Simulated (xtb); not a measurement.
## Geometry relaxation, with input and output: CH₁₁NSi₃ (part 1 of 5)

The run: geometry relaxation of CH₁₁NSi₃, SMILES [SiH3]C[SiH2]N[SiH3]. Method and program: GFN2-xTB (xtb 6.7.1).

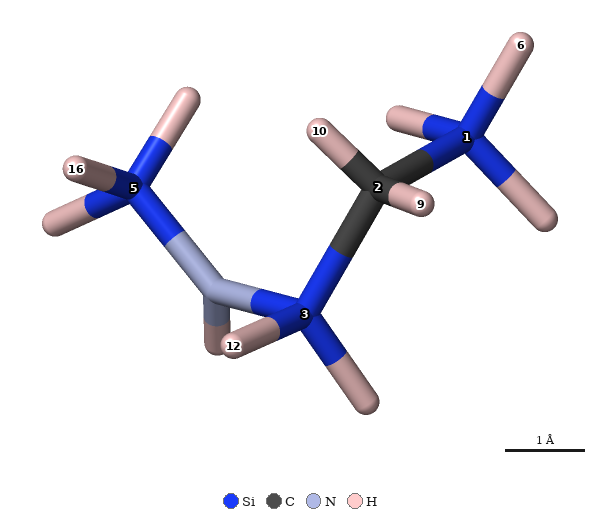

The structure as given in the input (stick view, seen at a tilt; atoms are numbered from 1 in the order of the input). Bond lengths as drawn: C–H 1.05 to 1.07 Å, C–Si 1.93 to 1.97 Å, H–N 1.00 Å, H–Si 1.40 to 1.56 Å and N–Si 1.71 to 1.72 Å.

### The input (mol.coord)
```
$coord
      1.543698373946      3.625496261878     -2.016659028417  si
      2.369697663019      1.525311338753      0.951722768145  c
      1.918714523378     -2.025200590500      0.259440499650  si
     -1.225506289081     -2.702327255476     -0.256322451544  n
     -3.891985439973     -1.627545522095      1.202621705712  si
      2.070913065455      6.211680949735     -1.280742983704  h
      3.359309439963      2.899028847788     -3.951700785511  h
     -1.175201779644      3.105500324165     -2.786816910508  h
      4.279454884566      1.760260987828      1.574841060479  h
      1.057585225647      1.960704237867      2.367486683454  h
      3.302409786351     -3.086111734126     -1.793539064882  h
      2.520271040630     -3.530386346026      2.731618010408  h
     -1.571949779509     -3.787767044200     -1.774925262555  h
     -6.094480135486     -3.390319845669      0.328528886766  h
     -4.484320093737      0.838981707550      0.449395769697  h
     -3.529838325450     -1.911722536716      3.940249045196  h
$end
```

### File input.inp
```
$chrg 0
$spin 0
$opt
   hessian=swart
$end
```

Run as:
```bash
xtb mol.coord -I input.inp -o tight --parallel 1 | tee mol.out
```

### Output
```
* xtb version 6.7.1
   ID    Z sym.   atoms
    1   14 si     1, 3, 5
    2    6 c      2
    3    7 n      4
    4    1 h      6-16

           -------------------------------------------------
          |                Calculation Setup                |
           -------------------------------------------------

          program call               : xtb mol.coord -I input.inp -o tight --parallel 1
          coordinate file            : mol.coord
          omp threads                :                     1

           -------------------------------------------------
          |                 G F N 2 - x T B                 |
           -------------------------------------------------

      * Hamiltonian:
        H0-scaling (s, p, d)           1.850000    2.230000    2.230000
        zeta-weighting                 0.500000
      * Dispersion:
        s8                             2.700000
        a1                             0.520000
        a2                             5.000000
        s9                             5.000000
      * Repulsion:
        kExp                           1.500000    1.000000
        rExp                           1.000000
      * Coulomb:
        alpha                          2.000000
        third order                    shell-resolved
        anisotropic                    true
        a3                             3.000000
        a5                             4.000000
        cn-shift                       1.200000
        cn-exp                         4.000000
        max-rad                        5.000000

          ...................................................
          :                      SETUP                      :
          :.................................................:
          :  # basis functions                  49          :
          :  # atomic orbitals                  46          :
          :  # shells                           24          :
          :  # electrons                        32          :
          :  max. iterations                   250          :
          :  Hamiltonian                  GFN2-xTB          :
          :  restarted?                      false          :
          :  GBSA solvation                  false          :
          :  PC potential                    false          :
          :  electronic temp.          300.0000000     K    :
          :  accuracy                    1.0000000          :
          :  -> integral cutoff          0.2500000E+02      :
          :  -> integral neglect         0.1000000E-07      :
          :  -> SCF convergence          0.1000000E-05 Eh   :
          :  -> wf. convergence          0.1000000E-03 e    :
          :  Broyden damping             0.4000000          :
          :  net charge                          0          :
          :  unpaired electrons                  0          :
          ...................................................

 iter      E             dE          RMSdq      gap      omega  full diag
   1    -15.8881774 -0.158882E+02  0.608E+00    5.15       0.0  T
   2    -16.0577936 -0.169616E+00  0.307E+00    4.56       1.0  T
   3    -16.0625564 -0.476282E-02  0.258E+00    4.98       1.0  T
   4    -16.0673661 -0.480963E-02  0.135E+00    4.86       1.0  T
   5    -16.0673336  0.324799E-04  0.404E-01    4.85       1.0  T
   6    -16.0676398 -0.306156E-03  0.204E-01    4.85       1.0  T
   7    -16.0676966 -0.568257E-04  0.732E-02    4.84       1.0  T
   8    -16.0676977 -0.116960E-05  0.349E-02    4.84       1.0  T
   9    -16.0676987 -0.958676E-06  0.769E-03    4.84       3.3  T
  10    -16.0676988 -0.827067E-07  0.606E-03    4.84       4.1  T
  11    -16.0676988 -0.237378E-07  0.218E-03    4.84      11.5  T
  12    -16.0676988  0.123883E-07  0.196E-03    4.84      12.7  T
  13    -16.0676988 -0.163836E-07  0.623E-04    4.84      40.1  T
  14    -16.0676988 -0.145570E-08  0.222E-04    4.84     112.6  T

   *** convergence criteria satisfied after 14 iterations ***

         #    Occupation            Energy/Eh            Energy/eV
      -------------------------------------------------------------
         1        2.0000           -0.7374907             -20.0681
       ...           ...                  ...                  ...
        10        2.0000           -0.4273647             -11.6292
        11        2.0000           -0.4243317             -11.5467
        12        2.0000           -0.4192100             -11.4073
        13        2.0000           -0.4084569             -11.1147
        14        2.0000           -0.4021398             -10.9428
        15        2.0000           -0.3882102             -10.5637
        16        2.0000           -0.3679000             -10.0111 (HOMO)
        17                         -0.1901761              -5.1750 (LUMO)
        18                         -0.1849200              -5.0319
        19                         -0.1724599              -4.6929
        20                         -0.1705296              -4.6403
        21                         -0.1676288              -4.5614
       ...                                ...                  ...
        46                          0.9229223              25.1140
      -------------------------------------------------------------
                  HL-Gap            0.1777238 Eh            4.8361 eV
             Fermi-level           -0.2790381 Eh           -7.5930 eV

 SCC (total)                   0 d,  0 h,  0 min,  0.020 sec
 SCC setup                      ...        0 min,  0.000 sec (  0.610%)
 Dispersion                     ...        0 min,  0.000 sec (  0.475%)
 classical contributions        ...        0 min,  0.000 sec (  0.168%)
 integral evaluation            ...        0 min,  0.003 sec ( 17.299%)
 iterations                     ...        0 min,  0.011 sec ( 53.871%)
 molecular gradient             ...        0 min,  0.005 sec ( 26.697%)
 printout                       ...        0 min,  0.000 sec (  0.779%)

         :::::::::::::::::::::::::::::::::::::::::::::::::::::
         ::                     SUMMARY                     ::
         :::::::::::::::::::::::::::::::::::::::::::::::::::::
         :: total energy             -15.883402203941 Eh    ::
         :: gradient norm              0.101887975352 Eh/a0 ::
         :: HOMO-LUMO gap              4.836110990436 eV    ::
         ::.................................................::
         :: SCC energy               -16.067654157779 Eh    ::
         :: -> isotropic ES            0.050042268884 Eh    ::
         :: -> anisotropic ES          0.008069495585 Eh    ::
         :: -> anisotropic XC          0.007350089811 Eh    ::
         :: -> dispersion             -0.013121824476 Eh    ::
         :: repulsion energy           0.184251953838 Eh    ::
         :: add. restraining           0.000000000000 Eh    ::
         :: total charge               0.000000000000 e     ::
         :::::::::::::::::::::::::::::::::::::::::::::::::::::

      -----------------------------------------------------------
     |                   =====================                   |
     |                        A N C O P T                        |
     |                   =====================                   |
     |               Approximate Normal Coordinate               |
     |                Rational Function Optimizer                |
      -----------------------------------------------------------
      -----------------------------------------------------------
     |                   =====================                   |
     |                        A N C O P T                        |
     |                   =====================                   |
     |               Approximate Normal Coordinate               |
     |                Rational Function Optimizer                |
      -----------------------------------------------------------

          ...................................................
          :                      SETUP                      :
          :.................................................:
          :   optimization level             tight          :
          :   max. optcycles                   200          :
          :   ANC micro-cycles                  20          :
          :   degrees of freedom                42          :
          :.................................................:
          :   RF solver                   davidson          :
          :   write xtbopt.log                true          :
          :   linear?                        false          :
          :   energy convergence         0.1000000E-05 Eh   :
          :   grad. convergence          0.8000000E-03 Eh/α :
          :   maxmium RF displ.          1.0000000          :
          :   Hlow (freq-cutoff)         0.1000000E-01      :
          :   Hmax (freq-cutoff)         5.0000000          :
          :   S6 in model hess.         20.0000000          :
          ...................................................

generating ANC from exact Hessian ...
Using Swart-Hessian
 Shifting diagonal of input Hessian by    0.0000000000000000
 Lowest  eigenvalues of input Hessian
    0.000000    0.000000    0.000000    0.000000    0.000000    0.000000
    0.030586    0.033772    0.053385    0.078704    0.096704    0.103509
    0.108656    0.128825    0.138222    0.150210    0.154578    0.164150
 Highest eigenvalues
    1.321780    1.439888    1.634986    1.700055    1.760767    1.836440

........................................................................
.............................. CYCLE    1 ..............................
........................................................................

 iter      E             dE          RMSdq      gap      omega  full diag
   1    -16.0676988 -0.160677E+02  0.731E-05    4.84       0.0  T
   2    -16.0676988 -0.136851E-10  0.268E-05    4.84     931.2  T
   3    -16.0676988 -0.248335E-11  0.255E-05    4.84     982.0  T
     SCC iter.                  ...        0 min,  0.003 sec
     gradient                   ...        0 min,  0.005 sec
 * total energy  :   -15.8834022 Eh     change       -0.1205045E-09 Eh
   gradient norm :     0.1018878 Eh/α   predicted     0.0000000E+00 (-100.00%)
   displ. norm   :     0.1238242 α      lambda       -0.9703545E-02
   maximum displ.:     0.0513891 α      in ANC's #36, #33, #9, ...

........................................................................
.............................. CYCLE    2 ..............................
........................................................................

 iter      E             dE          RMSdq      gap      omega  full diag
   1    -16.0673590 -0.160674E+02  0.266E-01    4.91       0.0  T
   2    -16.0673902 -0.312096E-04  0.193E-01    4.90       1.0  T
   3    -16.0673937 -0.343024E-05  0.792E-02    4.91       1.0  T
   4    -16.0673964 -0.277657E-05  0.338E-02    4.91       1.0  T
   5    -16.0673982 -0.172234E-05  0.128E-02    4.91       1.9  T
   6    -16.0673983 -0.114985E-06  0.589E-03    4.91       4.2  T
   7    -16.0673983 -0.280666E-08  0.238E-03    4.91      10.5  T
   8    -16.0673983 -0.146707E-07  0.849E-04    4.91      29.4  T
   9    -16.0673983 -0.503093E-09  0.307E-04    4.91      81.4  T
     SCC iter.                  ...        0 min,  0.006 sec
     gradient                   ...        0 min,  0.005 sec
 * total energy  :   -15.8911550 Eh     change       -0.7752802E-02 Eh
   gradient norm :     0.0624755 Eh/α   predicted    -0.4926161E-02 ( -36.46%)
   displ. norm   :     0.2174375 α      lambda       -0.1049299E-01
   maximum displ.:     0.0819833 α      in ANC's #36, #33, #9, ...

........................................................................
.............................. CYCLE    3 ..............................
........................................................................

 iter      E             dE          RMSdq      gap      omega  full diag
   1    -16.0699433 -0.160699E+02  0.502E-01    4.98       0.0  T
   2    -16.0700304 -0.870760E-04  0.369E-01    4.96       1.0  T
   3    -16.0700375 -0.719258E-05  0.125E-01    4.97       1.0  T
   4    -16.0700492 -0.116133E-04  0.622E-02    4.97       1.0  T
   5    -16.0700555 -0.635712E-05  0.251E-02    4.97       1.0  T
   6    -16.0700559 -0.400465E-06  0.112E-02    4.97       2.2  T
   7    -16.0700559 -0.505087E-08  0.576E-03    4.97       4.3  T
   8    -16.0700560 -0.611926E-07  0.153E-03    4.97      16.3  T
   9    -16.0700560 -0.154083E-08  0.742E-04    4.97      33.7  T
  10    -16.0700560 -0.282729E-09  0.271E-04    4.97      92.1  T
     SCC iter.                  ...        0 min,  0.007 sec
     gradient                   ...        0 min,  0.005 sec
 * total energy  :   -15.8971387 Eh     change       -0.5983665E-02 Eh
   gradient norm :     0.0195864 Eh/α   predicted    -0.5494548E-02 (  -8.17%)
   displ. norm   :     0.0528523 α      lambda       -0.6803261E-03
   maximum displ.:     0.0169882 α      in ANC's #27, #23, #12, ...

........................................................................
.............................. CYCLE    4 ..............................
........................................................................

 iter      E             dE          RMSdq      gap      omega  full diag
   1    -16.0724641 -0.160725E+02  0.144E-01    4.97       0.0  T
   2    -16.0724669 -0.279789E-05  0.101E-01    4.97       1.0  T
   3    -16.0724664  0.419311E-06  0.253E-02    4.98       1.0  T
   4    -16.0724677 -0.123099E-05  0.144E-02    4.97       1.7  T
   5    -16.0724681 -0.413806E-06  0.514E-03    4.97       4.9  T
   6    -16.0724681 -0.171746E-07  0.234E-03    4.97      10.7  T
   7    -16.0724681 -0.317866E-08  0.810E-04    4.97      30.9  T
   8    -16.0724681 -0.809596E-09  0.443E-04    4.97      56.5  T
     SCC iter.                  ...        0 min,  0.005 sec
     gradient                   ...        0 min,  0.005 sec
 * total energy  :   -15.8976381 Eh     change       -0.4994628E-03 Eh
   gradient norm :     0.0152721 Eh/α   predicted    -0.3411132E-03 ( -31.70%)
   displ. norm   :     0.0682061 α      lambda       -0.6653407E-03
   maximum displ.:     0.0229370 α      in ANC's #20, #27, #12, ...

........................................................................
.............................. CYCLE    5 ..............................
........................................................................
```

Timing: the xtb run behind this (16 atoms in its input) took 0.39 s (wall time) on one thread of Intel Xeon at 2.5 GHz (Skylake/Cascade Lake). The host was shared, so the time is rough.
